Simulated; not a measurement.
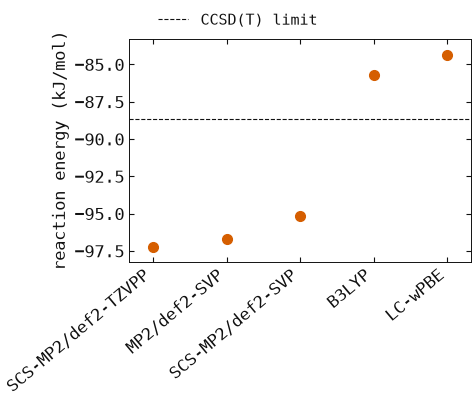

Electronic reaction energy of GaSiNH₆ ([NH2][GaH][SiH3]) + H₂Se ([SeH2]) → GaNH₄Se ([NH2][GaH][SeH]) + SiH₄ ([SiH4]) (SMILES in brackets) at several levels (functionals in def2-TZVPP unless a basis is named), isolated molecules at PBE0-D4 triple-zeta geometries, minima by their frequencies, no zero-point or thermal terms. The line is frozen-core CCSD(T) at the basis limit (MP2 extrapolated from triple and quadruple zeta, plus CCSD(T) less MP2 in a smaller set). The distance of SCS-MP2/def2-TZVPP, MP2/def2-SVP and SCS-MP2/def2-SVP to the limit includes basis error.

### What range do the values span, the line included?

From −97.2 kJ/mol (SCS-MP2/def2-TZVPP) to −84.3 kJ/mol (LC-wPBE).

### Which level comes closest to the line (CCSD(T) limit), and which misses most?

Closest B3LYP (−85.7 kJ/mol), against −88.6 kJ/mol; farthest SCS-MP2/def2-TZVPP (−97.2 kJ/mol).

Caveats: no scalar relativity up to krypton; outer-core shells are correlated without core-valence functions, which makes the correlated values less sure.
